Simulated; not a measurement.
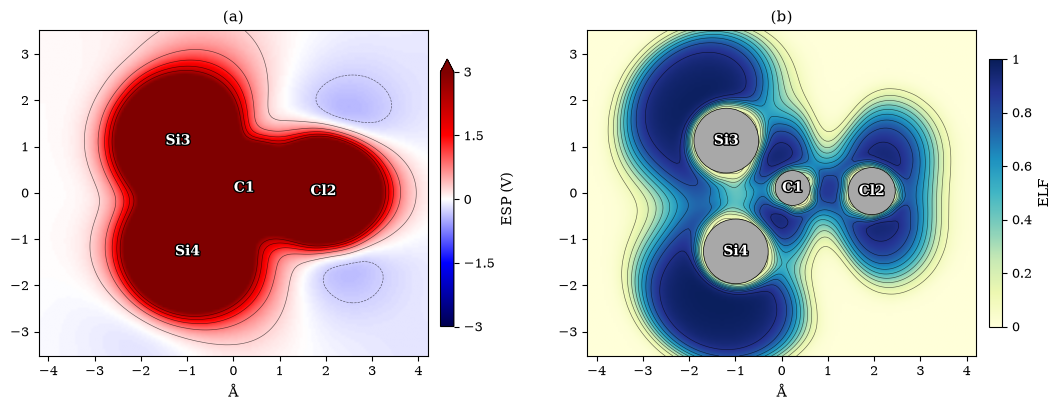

CClSi₂ (SMILES ClC1=[Si]=[Si]1) (doublet). (a) electrostatic potential; (b) ELF on the molecular plane. Grey discs cover the atomic cores in the ELF map.

Geometry: PBE0-D3(BJ)/def2-SVP.

All numbers below come from an electronic-structure code, isolated molecule in a Gaussian basis; Kohn-Sham density functional theory, functional PBE0.

Q: What do the fields say about this system?

A: The plane passes through C, Cl and Si nuclei.
C–Cl (1.71 Å): the ELF peaks at about 0.85 between the atoms: localised, covalent bonding.
C–Si (1.76 Å): the ELF peaks at about 0.85 between the atoms; localised, covalent bonding.
Si–Si (2.40 Å): the ELF is about 0.45 at the midpoint.
C–Si (1.84 Å): the ELF peaks at about 0.90 between the atoms (a shared electron pair).
The ELF also peaks beside Si4, Cl2 and Si3, away from the bonds: non-bonding electrons, paired or unpaired.
Outside the dense part of the molecule the potential is most negative (−0.4 V) near Cl2.

The run behind this (4 atoms in its input) needed 18 s (wall time) on one thread of Arm Neoverse V1. The command was `dft run input.yaml --threads 1 --pin off --max-ram 2610MiB --events-out events.jsonl --progress --plain --runs-dir runs`. The host was shared, and the program was a development build.
